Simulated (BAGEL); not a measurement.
# SiNH2OF2 (SMILES N[Si]([O])(F)F): UHF/def2-SVP (density fitting with qzvpp-jkfit)

What is the vertical doublet–quartet gap of SiNH2OF2 at UHF/def2-SVP (density fitting with qzvpp-jkfit)? 

The calculation is run with BAGEL 1.2.2.

3 further runs of the same task are left out: 2 that didn't finish, 1 set aside as unsound or not needed.

### Step 1. Starting point

The species is SiNH2OF2 (7 atoms), meant as a doublet with charge 0. As SMILES, `N[Si]([O])(F)F`. The coordinates come from a PBE0-D4/def2-TZVP relaxation. This is one conformer, not always the lowest.

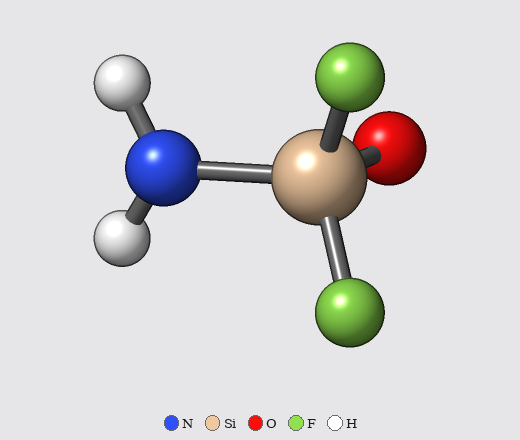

Viewed from a chosen angle; nitrogen blue, silicon light orange, oxygen red, fluorine green, hydrogen white.

### Step 2. A single-point energy at UHF/def2-SVP (density fitting with qzvpp-jkfit)

job.json

```json
{ "bagel": [

{
  "title": "molecule",
  "basis": "svp",
  "df_basis": "qzvpp-jkfit",
  "angstrom": "true",
  "geometry": [
    { "atom": "N", "xyz": [      -0.337200,       0.616000,       0.733600 ] },
    { "atom": "Si", "xyz": [       0.308800,      -0.463400,      -0.406400 ] },
    { "atom": "O", "xyz": [      -0.535000,      -0.096500,      -1.732100 ] },
    { "atom": "F", "xyz": [       0.112100,      -1.949400,       0.079400 ] },
    { "atom": "F", "xyz": [       1.859900,      -0.230100,      -0.556400 ] },
    { "atom": "H", "xyz": [      -1.252500,       0.460700,       1.127000 ] },
    { "atom": "H", "xyz": [      -0.095000,       1.594500,       0.709100 ] }
  ]
},

{
  "title": "uhf",
  "nopen": 1
},

{
  "title": "print",
  "file": "orbitals.molden",
  "orbitals": "true"
}

]}
```

On the command line:

```sh
$ BAGEL_NUM_THREADS=1 BAGEL job.json > job.out
```

What it wrote:

```text
* using 1 threads per process

  ===============================================================
  ===============================================================

  *** Geometry ***

  { "atom" : "N", "xyz" : [     -0.637216,      1.164071,      1.386303 ] },
  { "atom" : "Si", "xyz" : [      0.583547,     -0.875699,     -0.767985 ] },
  { "atom" : "O", "xyz" : [     -1.011003,     -0.182359,     -3.273195 ] },
  { "atom" : "F", "xyz" : [      0.211838,     -3.683832,      0.150044 ] },
  { "atom" : "F", "xyz" : [      3.514702,     -0.434826,     -1.051444 ] },
  { "atom" : "H", "xyz" : [     -2.366882,      0.870597,      2.129721 ] },
  { "atom" : "H", "xyz" : [     -0.179524,      3.013168,      1.340005 ] },

  Number of auxiliary basis functions:      472

  Since a DF basis is specified, we compute 2- and 3-index integrals:
    o Being stored without compression. Storage requirement is 0.027 GB

  Number of basis functions:       84
  Number of electrons      :       49

    * METHOD: MOLECULE                             0.35

  *** Open-shell HF ***

  === Nuclear Repulsion ===
   256.2849075040

      * DIIS with orbital gradients will be used.

  === UHF iteration (svp) ===
      0       -617.63299494          0.04961665           0.20
      1       -617.80029383          0.04057568           0.19
      2       -617.87086058          0.03277571           0.19
      3       -618.03377166          0.00511724           0.19
      4       -618.04310919          0.00362806           0.19
      5       -618.05588294          0.00353382           0.19
      6       -618.07720814          0.00172326           0.19
      7       -618.07681465          0.00229855           0.19
      8       -618.08029412          0.00056756           0.19
      9       -618.08047615          0.00063163           0.19
     10       -618.08082460          0.00066581           0.19
     11       -618.08122593          0.00019130           0.19
     12       -618.08132775          0.00012687           0.19
     13       -618.08134518          0.00002537           0.19
     14       -618.08134876          0.00001021           0.19
     15       -618.08134954          0.00000379           0.19
     16       -618.08134979          0.00000182           0.20
     17       -618.08134988          0.00000087           0.19
     18       -618.08134990          0.00000057           0.19
     19       -618.08134991          0.00000043           0.19
     20       -618.08134991          0.00000027           0.19
     21       -618.08134991          0.00000017           0.19
     22       -618.08134991          0.00000010           0.19
     23       -618.08134991          0.00000006           0.19
     24       -618.08134991          0.00000005           0.19
     25       -618.08134991          0.00000005           0.19
     26       -618.08134991          0.00000005           0.19
     27       -618.08134991          0.00000004           0.19
     28       -618.08134991          0.00000004           0.19
     29       -618.08134991          0.00000004           0.19
     30       -618.08134991          0.00000003           0.19
     31       -618.08134991          0.00000002           0.19
     32       -618.08134991          0.00000002           0.19
     33       -618.08134991          0.00000001           0.19
     34       -618.08134991          0.00000001           0.20
    * SCF iteration converged.

    * S^2 (UHF) is 0.7568

    * Permanent dipole moment:
           (    0.476202,    -0.617044,    -0.356033) a.u.

    * METHOD: UHF                                  7.05

    * METHOD: PRINT                                0.03

  ===============================================================
```

Wall time 7.8 s (1 thread of Arm Neoverse N1, shared host); peak memory 0.12 GiB.

### Step 3. The quartet at the same level

calc.json

```json
{ "bagel": [

{
  "title": "molecule",
  "basis": "svp",
  "df_basis": "qzvpp-jkfit",
  "angstrom": "true",
  "geometry": [
    { "atom": "N", "xyz": [      -0.337200,       0.616000,       0.733600 ] },
    { "atom": "Si", "xyz": [       0.308800,      -0.463400,      -0.406400 ] },
    { "atom": "O", "xyz": [      -0.535000,      -0.096500,      -1.732100 ] },
    { "atom": "F", "xyz": [       0.112100,      -1.949400,       0.079400 ] },
    { "atom": "F", "xyz": [       1.859900,      -0.230100,      -0.556400 ] },
    { "atom": "H", "xyz": [      -1.252500,       0.460700,       1.127000 ] },
    { "atom": "H", "xyz": [      -0.095000,       1.594500,       0.709100 ] }
  ]
},

{
  "title": "uhf",
  "nopen": 3
},

{
  "title": "print",
  "file": "orbitals.molden",
  "orbitals": "true"
}

]}
```

On the command line:

```sh
$ BAGEL_NUM_THREADS=1 BAGEL calc.json > calc.out
```

What it wrote:

```text
* using 1 threads per process

  ===============================================================
  ===============================================================

  *** Geometry ***

  { "atom" : "N", "xyz" : [     -0.637216,      1.164071,      1.386303 ] },
  { "atom" : "Si", "xyz" : [      0.583547,     -0.875699,     -0.767985 ] },
  { "atom" : "O", "xyz" : [     -1.011003,     -0.182359,     -3.273195 ] },
  { "atom" : "F", "xyz" : [      0.211838,     -3.683832,      0.150044 ] },
  { "atom" : "F", "xyz" : [      3.514702,     -0.434826,     -1.051444 ] },
  { "atom" : "H", "xyz" : [     -2.366882,      0.870597,      2.129721 ] },
  { "atom" : "H", "xyz" : [     -0.179524,      3.013168,      1.340005 ] },

  Number of auxiliary basis functions:      472

  Since a DF basis is specified, we compute 2- and 3-index integrals:
    o Being stored without compression. Storage requirement is 0.027 GB

  Number of basis functions:       84
  Number of electrons      :       49

    * METHOD: MOLECULE                             0.35

  *** Open-shell HF ***

  === Nuclear Repulsion ===
   256.2849075040

      * DIIS with orbital gradients will be used.

  === UHF iteration (svp) ===
      0       -617.54722825          0.03915547           0.19
      1       -617.73479304          0.02472915           0.19
      2       -617.79451532          0.01483048           0.19
      3       -617.82572434          0.00161150           0.19
      4       -617.82873371          0.00079062           0.19
      5       -617.82976135          0.00040572           0.19
      6       -617.83009248          0.00015000           0.19
      7       -617.83012782          0.00006335           0.19
      8       -617.83013198          0.00003443           0.19
      9       -617.83013304          0.00001389           0.19
     10       -617.83013332          0.00000649           0.19
     11       -617.83013337          0.00000322           0.19
     12       -617.83013338          0.00000157           0.19
     13       -617.83013339          0.00000040           0.19
     14       -617.83013339          0.00000020           0.19
     15       -617.83013339          0.00000013           0.19
     16       -617.83013339          0.00000010           0.19
     17       -617.83013339          0.00000009           0.19
     18       -617.83013339          0.00000008           0.19
     19       -617.83013339          0.00000008           0.19
     20       -617.83013339          0.00000007           0.19
     21       -617.83013339          0.00000007           0.19
     22       -617.83013339          0.00000007           0.19
     23       -617.83013339          0.00000007           0.19
     24       -617.83013339          0.00000007           0.19
     25       -617.83013339          0.00000006           0.19
     26       -617.83013339          0.00000006           0.19
     27       -617.83013339          0.00000005           0.19
     28       -617.83013339          0.00000004           0.19
     29       -617.83013339          0.00000004           0.19
     30       -617.83013339          0.00000003           0.19
     31       -617.83013339          0.00000002           0.19
     32       -617.83013339          0.00000002           0.19
     33       -617.83013339          0.00000001           0.19
     34       -617.83013339          0.00000001           0.19
     35       -617.83013339          0.00000001           0.19
     36       -617.83013339          0.00000001           0.19
     37       -617.83013339          0.00000001           0.19
    * SCF iteration converged.

    * S^2 (UHF) is 3.7625

    * Permanent dipole moment:
           (   -0.130058,     0.154324,     0.058666) a.u.

    * METHOD: UHF                                  7.55

    * METHOD: PRINT                                0.03

  ===============================================================
```

Run time: 8.1 s. Hardware: 1 thread of Arm Neoverse N1, shared host; peak memory 0.12 GiB.

### Step 4. Outcome

At UHF/def2-SVP (density fitting with qzvpp-jkfit):

| quantity | value |
| --- | --- |
| doublet: total energy | -618.08135 Eh |
| doublet: dipole moment | 2.18 D |
| doublet: ⟨S²⟩ | 0.757 |
| quartet: total energy | -617.83013 Eh |
| quartet: dipole moment | 0.53 D |
| quartet: ⟨S²⟩ | 3.763 |
| vertical energy of the quartet above the doublet | 6.836 eV |

In words: At this shape the quartet lies 6.84 eV (158 kcal/mol) above the doublet.
